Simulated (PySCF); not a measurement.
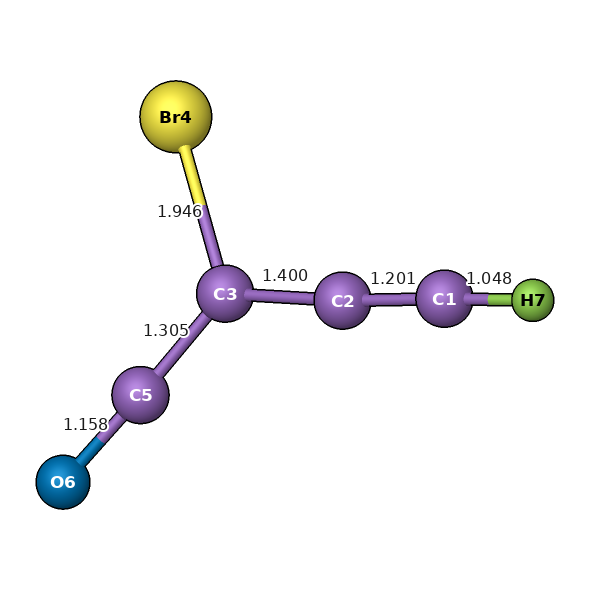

The numbers beside the sticks are distances in Å. Sticks don't show bond order. The geometry was computed by an optimisation with GFN2-xTB. No frequency run is at hand to confirm it as a minimum.

### Assign a bond order to each marked bond.

C1–C2 triple; C1–H7 single; C2–C3 single; C3–Br4 single; C3–C5 double; C5–O6 double.

### Write the SMILES.

C#CC(Br)=C=O

Run time: the PBE0/pcSseg-1 NMR shielding run behind this (7 atoms in its input) took 13 s of wall time on one thread (processor not recorded).
